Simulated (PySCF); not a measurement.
# Run report: C3H12Si3, NMR shielding calculation

System: C3H12Si3.
Method: GIAO PBE0/6-31G NMR shielding, non-relativistic, gas phase (PySCF 2.14.0).

The run did not end well. The geometry comes from this level: GFN2-xTB.

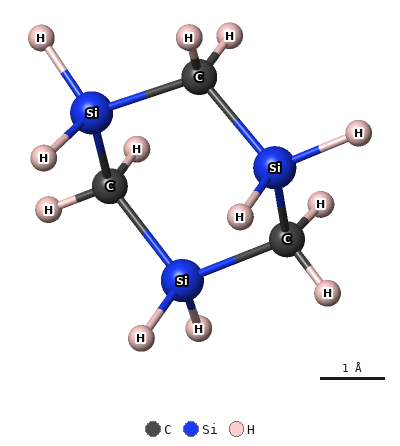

**Figure 1.** The structure as given in the input (ball-and-stick view, seen at a tilt). Bond lengths as drawn: C–H 1.09 Å, C–Si 1.90 Å and H–Si 1.47 Å.

**Input file**
```
{"job": {"kind": "nmr", "xc": "PBE0", "basis": "6-31G", "pop": true, "scf": {"max_cycle": 5}}, "charge": 0, "multiplicity": 1}
C     -0.725809     1.329542    -0.993229
Si     1.073516     1.466687    -0.399456
C      1.778976    -0.282565    -0.170665
Si     0.750633    -1.399129     0.971594
C     -1.038448    -1.443607     0.334270
Si    -1.838223     0.266393     0.120757
H     -0.734795     0.914220    -2.001160
H     -1.152790     2.327475    -1.077923
H      1.874845     2.203131    -1.393566
H      1.127877     2.203860     0.870636
H      1.865911    -0.759087    -1.147434
H      2.793604    -0.210707     0.217511
H      1.312490    -2.762159     0.981455
H      0.782313    -0.874354     2.344047
H     -1.644515    -2.039248     1.014916
H     -1.060995    -1.966482    -0.622253
H     -2.002457     0.911658     1.430679
H     -3.170893     0.120690    -0.491835
```

The first line tells a small driver script what to run in PySCF; the rest is the geometry in Å.

Launch command:
```bash
OMP_NUM_THREADS=1 python <driver script> task.json out
```

**What the program printed**
```
final grid: 133872 points
cycle   1  E = -989.2904095749  dE =  3.261e-01  |g| = 5.072e-01  |ddm| = 3.616e+00
cycle   2  E = -989.2582595334  dE =  3.215e-02  |g| = 5.958e-01  |ddm| = 1.053e+00
cycle   3  E = -989.3583095596  dE = -1.001e-01  |g| = 3.371e-02  |ddm| = 6.558e-01
cycle   4  E = -989.3587274150  dE = -4.179e-04  |g| = 8.299e-03  |ddm| = 7.880e-02
cycle   5  E = -989.3587555285  dE = -2.811e-05  |g| = 8.806e-04  |ddm| = 1.697e-02
SCF not converged, last energy = -989.3587555285
```

**Outcome**

```csv
quantity,value
outcome,not converged
total energy,−989.358756 hartree
HOMO,−8.05 eV
LUMO,1.10 eV
dipole moment,0.96 D
hardware,"1 CPU thread, shared host"
wall time,3.2 s
peak memory,0.62 GiB
```

**Diagnosis**

Some settings of this run were drawn to be unusual or wrong. The run did not converge. At least one of its steps failed, so the values that rest on that step are not results.

Hardware used: one thread of Arm Neoverse V1. The machine was shared with other jobs.
